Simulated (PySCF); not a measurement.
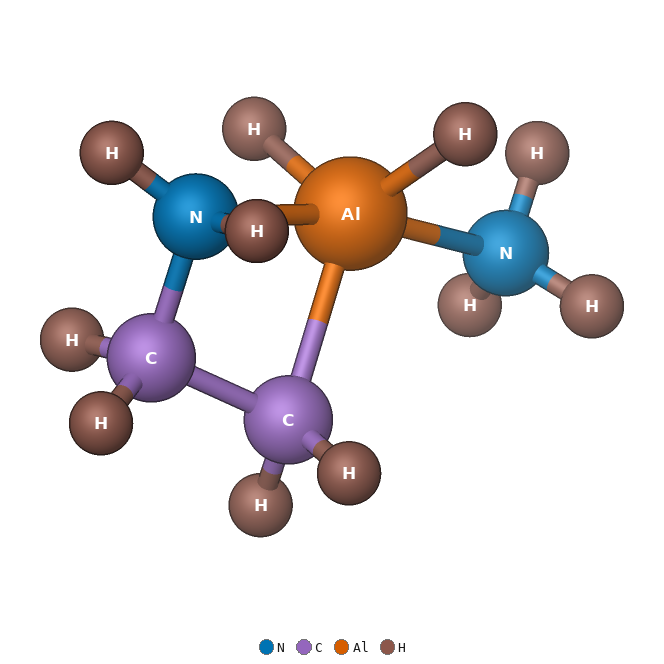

Computed geometry: GFN2-xTB optimisation. No frequency run is at hand to confirm it as a minimum. Properties computed with CAM-B3LYP/def2-SVPD, gas phase (PySCF 2.14.0). Excitations: vertical, linear response.

Give the lowest vertical singlet excitation at this level.

5.85 eV.

Estimate the mean static polarisability.

74.7 bohr³.

Estimate the LUMO energy (Kohn–Sham orbital).

0.73 eV.

What is the brightest of the 8 lowest singlets?

6.91 eV.

The geometry is semi-empirical. Around Al such bond lengths and angles can be off by a tenth of an ångström or more and by several degrees, and values that hang on the shape move with them.

Run time: the TDDFT CAM-B3LYP/def2-SVPD run behind this (16 atoms in its input) took 35 s (wall time) on one thread of Arm Neoverse V1, with a peak memory of 0.87 GiB. The host was shared, so the time is rough.
